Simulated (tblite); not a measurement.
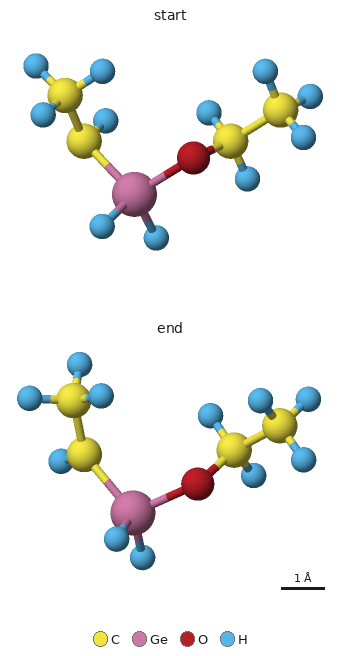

The structure of C4H11GeO (multiplicity 2) before (top) and after (bottom) a relaxation, at one scale.

A ball-and-stick model, seen face on.

Level of theory: tblite, GFN2-xTB geometry optimisation, gas phase. 

Summarise the run.

Answer. Over 138 geometry steps the energy falls by 59.3 kJ/mol. An H atom moves most after the best rigid fit: 1.58 Å. By element the largest moves are H 1.58 Å, O 0.44 Å, C 0.33 Å, Ge 0.16 Å. Among the contacts that change: C–C 1.526 → 1.478 Å, Ge–H 1.547 → 1.500 Å, Ge–O 1.809 → 1.763 Å, Ge–H 1.557 → 1.514 Å. Among the angles between lasting bonds that change: Ge–O–C 107.8° → 125.9°, C–C–Ge 111.1° → 123.5°, O–Ge–H 108.4° → 96.8°. Among other motions, groups turn about Ge–O by about 20°. Cost: 0.65 s on 1 thread of Arm Neoverse V2, on a shared host.
